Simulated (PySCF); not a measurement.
C$_{4}$H$_{14}$O$_{2}$Si$_{2}$

Input file:

```
{"job": {"kind": "nmr", "xc": "PBE0", "basis": "pcSseg-1"}, "charge": 0, "multiplicity": 1}
C     -4.030720    -0.333537    -0.701261
O     -2.651490    -0.234897    -0.520037
Si    -1.673931    -1.171434     0.376350
O     -0.167534    -0.654173     0.125105
C      0.346711     0.651528     0.217966
C      1.739047     0.645834    -0.392502
C      2.561280     1.834878     0.088001
Si     2.497921    -1.057070     0.035318
H     -4.372989     0.575742    -1.197648
H     -4.273285    -1.197597    -1.324886
H     -4.548818    -0.440294     0.254731
H     -2.084196    -1.061848     1.781665
H     -1.581411    -2.545758    -0.091838
H      0.406000     0.931519     1.277736
H     -0.328634     1.355232    -0.280823
H      1.634907     0.719409    -1.479038
H      2.724336     1.782019     1.162794
H      2.052310     2.773627    -0.131857
H      3.530682     1.848080    -0.404585
H      2.255931    -1.371779     1.442840
H      2.002774    -2.105497    -0.848889
H      3.950700    -0.924599    -0.160717
```

Command:

```sh
OMP_NUM_THREADS=1 python probes_run.py task.json out
```

Geometry: GFN2-xTB.

Computed with PBE0/pcSseg-1, SCF density, gas phase, non-relativistic in PySCF 2.14.0.

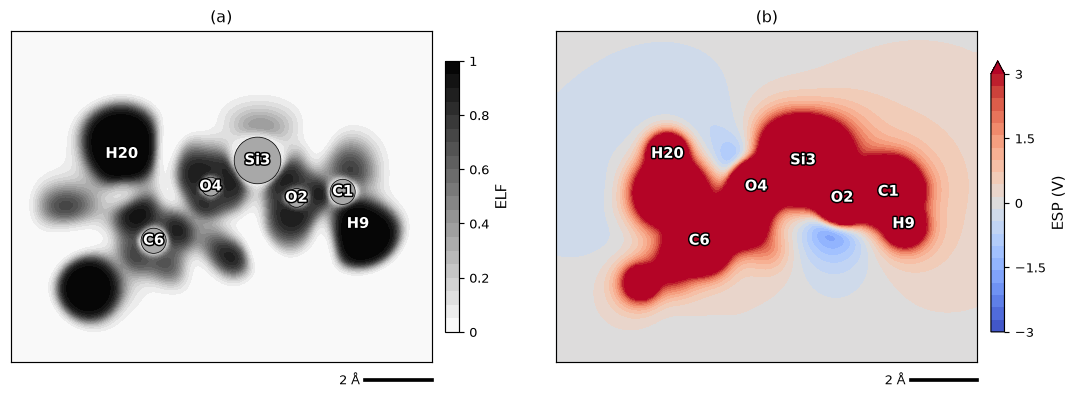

Figure 1. (a) ELF; (b) electrostatic potential on the plane of atoms C1, O2 and Si3. Grey discs cover the atomic cores in the ELF map.

Read the bonding off the picture.

Atoms in the plane: C, O, Si and H.
C–O (1.39 Å): the ELF peaks at about 0.90 between the atoms, as expected for a polar covalent bond.
Si–O (1.61 Å): the ELF peaks at about 0.85 between the atoms; a short, strongly polar bond.
C–H (1.09 Å): the ELF climbs to about 1 towards the hydrogen, as it does in any bond to H (a covalent bond by its length).
The ELF also peaks beside O2 and O4, away from the bonds: lone-pair regions.
In this plane, outside the dense part of the molecule, the potential is most negative (−1.6 V) near O2.

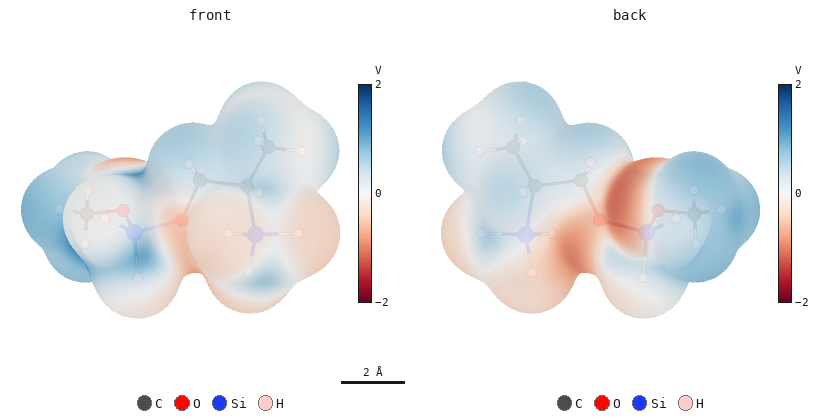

Figure 2. The electrostatic potential painted on the density surface at 0.002 e/bohr³, seen from the front and from behind; the colour scale runs from red (negative) to blue (positive).

Describe the electrostatic potential map.

The most negative region (about −1.1 V) lies over O2, the most positive (about +1.6 V) over Si3. O2 is a likely acceptor of a hydrogen bond.

How polar is the molecule by this calculation?

Its dipole moment is 2.43 D.

Time and hardware: the PBE0/pcSseg-1 NMR shielding run behind this (22 atoms in its input) took 81 s of wall time on one thread of Arm Neoverse V1, with a peak memory of 1 GiB. The host was shared with other jobs, which can slow a run.
